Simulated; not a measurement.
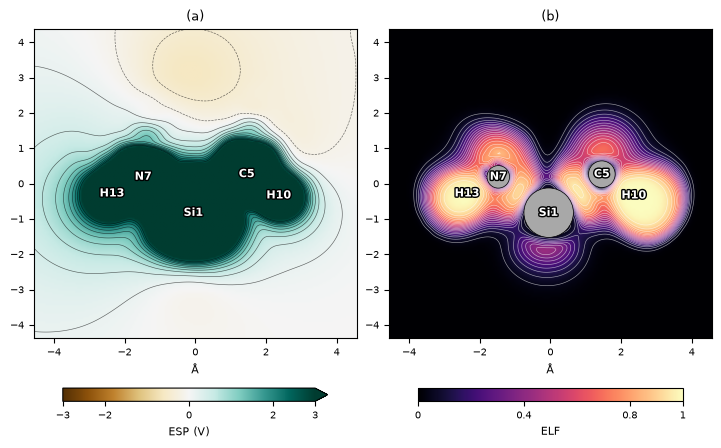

Figure. CH$_{7}$NSi···H$_{2}$···H$_{2}$O. (a) electrostatic potential; (b) ELF on the plane of atoms C5, Si1 and N7. Grey discs cover the atomic cores in the ELF map.

The product side of a reaction path; geometry: PBE0-D4/def2-TZVP.

Theory: RKS PBE0-D4/def2-TZVPP.

The calculation's input:

```
crystal:
  periodic: [false, false, false]
  atoms:
    - {symbol: Si, position_ang: [-0.414839, -1.024854, -0.893277]}
    - {symbol: H, position_ang: [-0.063938, -0.445285, 3.210207]}
    - {symbol: H, position_ang: [-1.014242, -1.815610, -2.010646]}
    - {symbol: H, position_ang: [0.014942, -1.985963, 0.155640]}
    - {symbol: C, position_ang: [-1.652185, 0.210784, -0.266175]}
    - {symbol: H, position_ang: [1.359362, 0.962005, 0.192290]}
    - {symbol: N, position_ang: [1.037295, -0.172517, -1.368832]}
    - {symbol: H, position_ang: [0.222586, 0.048426, 2.725427]}
    - {symbol: O, position_ang: [1.301598, 1.542373, 0.974213]}
    - {symbol: H, position_ang: [-2.550301, -0.297156, 0.093693]}
    - {symbol: H, position_ang: [-1.225221, 0.795327, 0.551456]}
    - {symbol: H, position_ang: [-1.955181, 0.898052, -1.060674]}
    - {symbol: H, position_ang: [1.839087, -0.749494, -1.583718]}
    - {symbol: H, position_ang: [0.932072, 0.516563, -2.101934]}
    - {symbol: H, position_ang: [2.168865, 1.517549, 1.382325]}
basis:
  gaussian: {orbitals: def2-TZVPP}
hamiltonian: {xc: pbe0, dispersion: d4}
output: {orbitals: {seedname: orbitals}}
```

Command:

```sh
dft run in.yaml --threads 8 --pin off --events-out ev --progress --plain --max-ram 19148MiB
```

Read the bonding off the picture.

Answer. The section cuts through Si, C, N and H sites.
Si–N (1.75 Å): the ELF peaks at about 0.90 between the atoms: a polar covalent bond.
C–Si (1.86 Å): the ELF peaks at about 0.95 between the atoms: localised, covalent bonding.
N–H (1.01 Å): the ELF climbs to about 1 towards the hydrogen, as it does in any bond to H; a covalent bond by its length.
C–H (1.09 Å): the ELF climbs to about 1 towards the hydrogen: an ordinary covalent bond to hydrogen.
Outside the dense part of the complex the potential is most negative (−0.6 V) near O9, which lies off the plane.

The PBE0-D4/def2-TZVPP run behind this (15 atoms in its input) took 1.9 s (wall time) on 8 threads of Arm Neoverse V1. The host was shared with other jobs. The program was a development build.
